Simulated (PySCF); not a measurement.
**C₃H₉NSSi (SMILES C/N=C\[SiH2]SC): density, localisation and related maps**

Input file:

```
{"job": {"kind": "uv", "xc": "PBE0", "basis": "def2-SVPD", "nstates": 6, "ntriplets": 2}, "charge": 0, "multiplicity": 1}
C     -2.559699     0.196083     0.340778
N     -2.330279    -1.049354    -0.305740
C     -1.223072    -1.333397    -0.824862
Si     0.370335    -0.301997    -0.977453
S      1.202180     0.005630     0.979212
C      2.803921     0.730617     0.512588
H     -3.419750     0.671306    -0.133632
H     -2.826720    -0.010527     1.378273
H     -1.695075     0.874034     0.315410
H     -1.180781    -2.319464    -1.280290
H      0.173136     1.009467    -1.596159
H      1.339343    -1.075681    -1.750629
H      3.326285     0.955074     1.436415
H      3.372801     0.014336    -0.072206
H      2.642961     1.641862    -0.054927
```

Launched as:

```sh
OMP_NUM_THREADS=1 python probes_run.py task.json out
```

Geometry: GFN2-xTB.

The calculation used PBE0/def2-SVPD, SCF density, gas phase in PySCF 2.14.0.

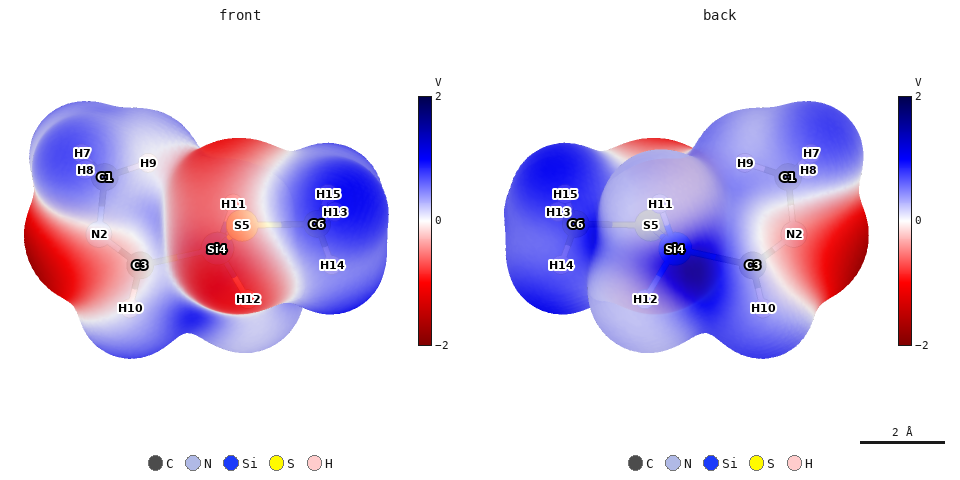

Figure 1. The molecular electrostatic potential painted on the density surface at 0.002 e/bohr³, seen from the front and from behind; red is negative and blue positive.

> Where is the surface potential most negative and most positive?

The most negative region (about −1.7 V) lies over N2, the most positive (about +1.4 V) over Si4. N2 is a likely acceptor of a hydrogen bond.

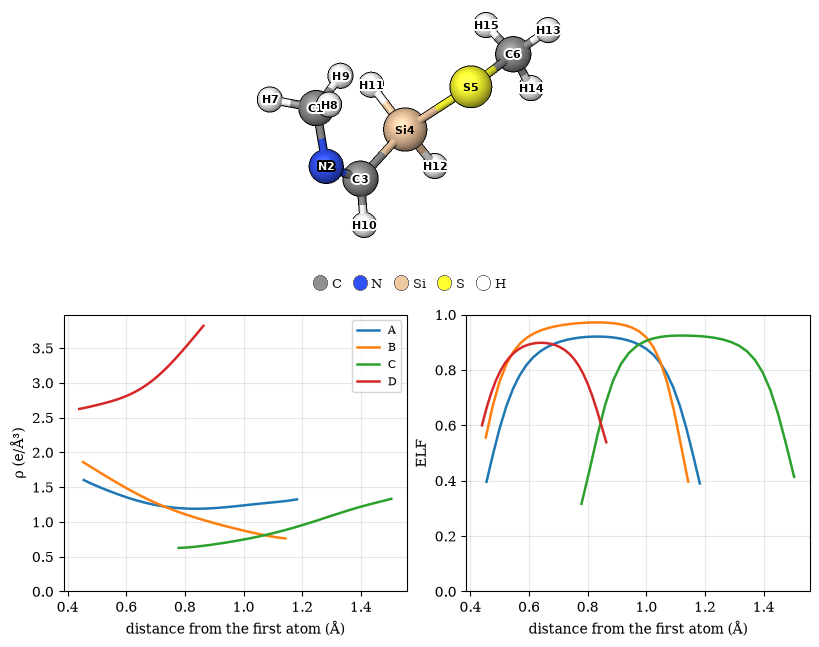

Figure 2. Total electron density and ELF along straight lines between neighbouring atoms. The curves leave out the atomic cores. The structure is drawn too.

> Which curve belongs to which contact (C–N, C–S, C–Si and Si–S)? The first atom named is at distance zero.

Curve A: C–S (1.82 Å): ρ is about 1.2 e/Å³ halfway; the ELF peaks at about 0.90 between the atoms: localised, covalent bonding. Curve B: C–Si (1.90 Å): ρ is about 0.93 e/Å³ halfway; the ELF peaks at about 1 between the atoms, as expected for localised, covalent bonding. Curve C: Si–S (2.15 Å): ρ is about 0.81 e/Å³ halfway; the ELF peaks at about 0.90 between the atoms (localised, covalent bonding). Curve D: C–N (1.26 Å): the density is about 2.9 e/Å³ at the midpoint; the ELF peaks at about 0.90 between the atoms; a short, multiple covalent bond.

The TDDFT PBE0/def2-SVPD run behind this (15 atoms in its input) took 36 s (wall time) on one thread of Arm Neoverse V2, with a peak memory of 0.84 GiB. The host was shared with other jobs.
